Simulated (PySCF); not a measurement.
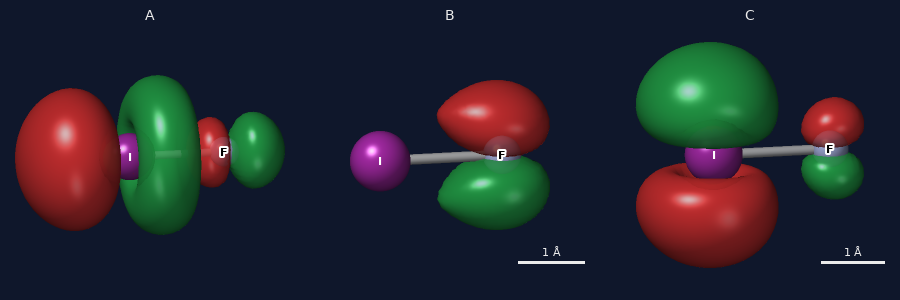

*IF. Three frontier orbitals, each drawn at the value that holds 80 % of its norm (green and red are the two phases), in no order; of a degenerate pair one member is drawn.*

Core potentials replace the inner electrons of I.

The calculation used PBE0/cc-pVTZ(-PP), non-relativistic Hamiltonian with scalar-relativistic core potentials where named, at a bond length of 1.924 Å in PySCF 2.14.0.

> Label each orbital by symmetry, say whether it is occupied, and order them by energy.

Orbital B: π, occupied, −12.37 eV; mainly on F (90 %).
Orbital C: π, occupied, −8.06 eV; mainly on I (90 %).
Orbital A: σ, empty, −3.51 eV; mainly on I (85 %).
